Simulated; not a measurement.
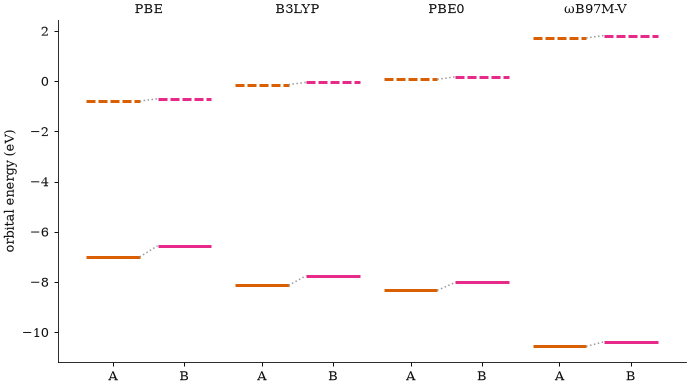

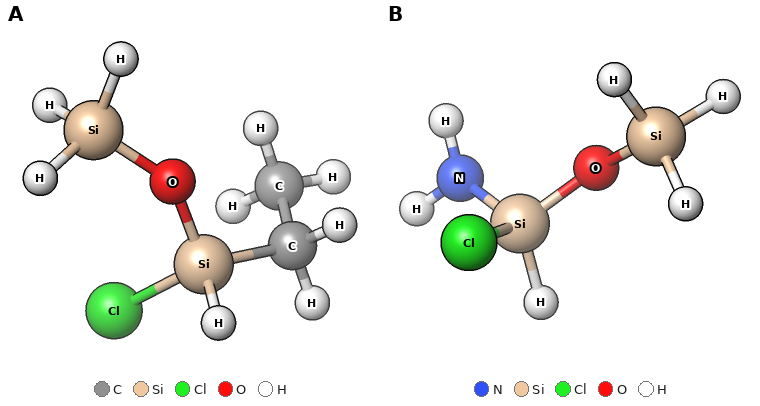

One change: A, C₂H₉ClOSi₂ (SMILES CC[Si@H](Cl)O[SiH3]), becomes B, Si₂NH₆OCl (SMILES N[Si@H](Cl)O[SiH3]). C₂H₅ on Si is replaced by NH₂. HOMO (solid) and LUMO (dashed) computed in def2-TZVPP at PBE0-D4/def2-TZVP geometries, both minima by their frequencies, gas phase. Empty levels above zero depend strongly on the basis.

**What does the change do to HOMO and LUMO?**

PBE: the HOMO rises by 0.44 eV, the LUMO rises by 0.09 eV, and the separation goes from 6.21 to 5.86 eV. B3LYP: the HOMO rises by 0.39 eV, the LUMO rises by 0.09 eV, and the separation goes from 8.00 to 7.70 eV. PBE0: the HOMO rises by 0.32 eV, the LUMO rises by 0.10 eV, and the separation goes from 8.41 to 8.19 eV. ωB97M-V: the HOMO rises by 0.19 eV, the LUMO rises by 0.10 eV, and the separation goes from 12.29 to 12.20 eV.

**Do the functionals agree on the effect?**

They agree on the direction for both levels; the HOMO shift lies between 0.19 and 0.44 eV and the LUMO shift between 0.09 and 0.10 eV, while the separations themselves differ by up to 6.3 eV between functionals.

Known limits of this run: one conformer of each flexible molecule.
